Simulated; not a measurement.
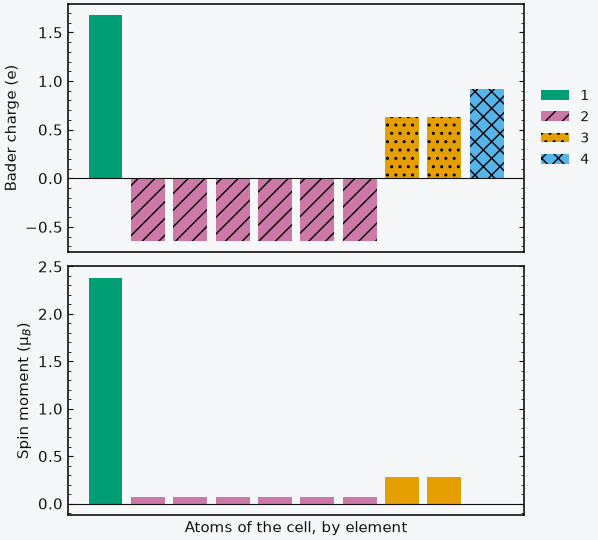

Bader charges of the atoms (positive: electrons lost), with their spin moments below.

Calculation on LiSb2MoCl6, space group Fm-3m (No. 225), 10 atoms in the cell.

Level of theory: DFT with PBE, PAW plane waves, Ueff = 2.49 eV on Mo d, spin-polarised, 4×4×4 k mesh, 420 eV cutoff.

Q: Which number is which element?

A: 1 is Mo; 2 is Cl; 3 is Sb; 4 is Li. The Bader charges are Mo +1.68 e, Li +0.92 e, Sb +0.63 e and Cl −0.65 e.

This magnetic state lies 31 meV an atom above the lowest one found. The structure was built from a prototype or by substitution, so it need not be a known phase. The atoms aren't at rest in this cell (largest force 1.3 eV/Å), so the relaxed material can differ.

Timing: the run behind this (10 atoms in its input) took 40 s on 2 threads (processor not recorded). The program was a development build.
